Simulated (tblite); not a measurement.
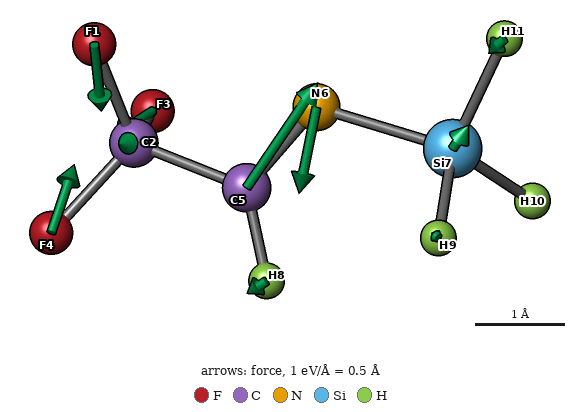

Starting geometry of C2H4F3NSi with the computed forces as green arrows. Style: ball-and-stick. Shown at a tilt.

Method: tblite, GFN2-xTB geometry optimisation, gas phase. 

Q: What follows when this structure is relaxed?

A: It isn't relaxed: the largest force vector, on C5, is 2.97 eV/Å. The final displacements have little in common with the starting forces (cosine between the two patterns 0.25). H10 moves most after the best rigid fit: 1.07 Å. Largest moves by element: H 1.07 Å, F 1.05 Å, N 0.27 Å, Si 0.11 Å, C 0.08 Å. Near-neighbour distances that change, for instance: F1–C2 1.387 → 1.330 Å, N6–Si7 1.775 → 1.731 Å, C2–F4 1.387 → 1.345 Å, C5–N6 1.280 → 1.239 Å. Among the angles between lasting bonds that change: C5–N6–Si7 119.4° → 134.9°, C2–C5–H8 121.7° → 112.1°, N6–Si7–H10 110.8° → 101.5°. Among other motions, groups turn about N6–Si7 by about 50°, C2–C5 by about 35°. After 122 geometry steps the energy has fallen by 11.0 kcal/mol. The run took 0.49 s on 1 thread of Arm Neoverse V2 (shared host).
